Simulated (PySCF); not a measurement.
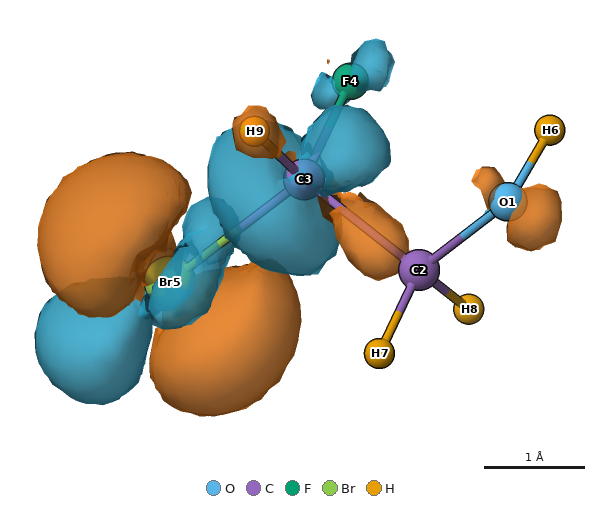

*C2H4BrFO, SMILES `OCC(F)Br`. Unrelaxed difference density of S₁ less the ground state (full linear response singlet states), ±0.04 e/Å³; light blue: gain, orange: loss.*

Method: B3LYP/def2-SVPD; geometry: GFN2-xTB; program: PySCF. No frequency check shows the geometry to be a minimum. GFN2-xTB bond lengths at metals and heavier atoms can be off by up to 0.1 Å and shapes distorted, which carries into these values.

Input

```python
import numpy as np
from pyscf import gto, scf, dft, tdscf
from pyscf.scf import atom_ks, atom_hf
from scipy.linalg import block_diag

def solve(mol, dm0=None, hcore=None):
    mf = (dft.UKS if mol.spin else dft.RKS)(mol, xc='b3lyp')
    mf.grids.level = 3
    mf = mf.density_fit(auxbasis='def2-universal-jkfit')
    mf.conv_tol, mf.max_cycle = 1e-8, 80
    if hcore is not None:
        mf.get_hcore = lambda *args: hcore
    mf.kernel(dm0)
    if not mf.converged:
        mf = mf.newton().run(mf.mo_coeff, mf.mo_occ, max_cycle=30)
    assert mf.converged, 'SCF not converged'
    return mf

mol = gto.M(atom='''
O      2.77472    -0.49274     0.14518
C      1.45466    -0.72804    -0.24489
C      0.51227     0.30857     0.36332
F      0.75930     1.52956    -0.17797
Br    -1.34458    -0.16065    -0.00850
H      3.07198     0.35269    -0.21377
H      1.18885    -1.71910     0.12979
H      1.33927    -0.71475    -1.33769
H      0.62693     0.39652     1.44868
''', basis='def2-svpd', charge=0, spin=0, verbose=4)
mf = solve(mol)
td = mf.TDDFT()
td.nstates, td.singlet, td.conv_tol = 6, True, 1e-5
td.kernel()
td.analyze()
x, y = np.array([p[0] for p in td.xy]), np.array([p[1] + 0 * p[0] for p in td.xy])
f, mu = td.oscillator_strength(), td.transition_dipole()
nto = [td.get_nto(state=i + 1, verbose=4) for i in range(len(td.e))]
# spherically averaged free atoms, for the promolecule
atm = atom_ks.get_atm_nrks(mol, xc='b3lyp')
pro = block_diag(*[(atm[a[0]][2] * atm[a[0]][3]) @ atm[a[0]][2].T for a in mol._atom])
np.savez('result.npz', e=td.e, f=f, ok=td.converged, w=[n[0] for n in nto], nto=[n[1] for n in nto], x=x, y=y, c=mf.mo_coeff, occ=mf.mo_occ, eps=mf.mo_energy, pro=pro, mu=mu)
```

Run with:

```sh
OMP_NUM_THREADS=1 python input.py
```

The run took 17 min on 1 thread of Arm Neoverse V1, on a shared host, peak memory 0.93 GiB.

### How does the charge move on excitation?

0.70 e is displaced in all, of which about 0.3 e passes between atoms: Br5 (0.23 e) loses electrons and C3 (0.22 e) gains them. The state: 6.04 eV (205 nm), f = 0.005, partly diffuse acceptor orbital; the leading pair carries 100 %; hole on Br5 (78 %), C3 (6 %) and O1 (5 %), electron on Br5 (55 %) and C3 (28 %) (atom shares of so diffuse an orbital are rough); their centroids lie 0.1 Å apart.
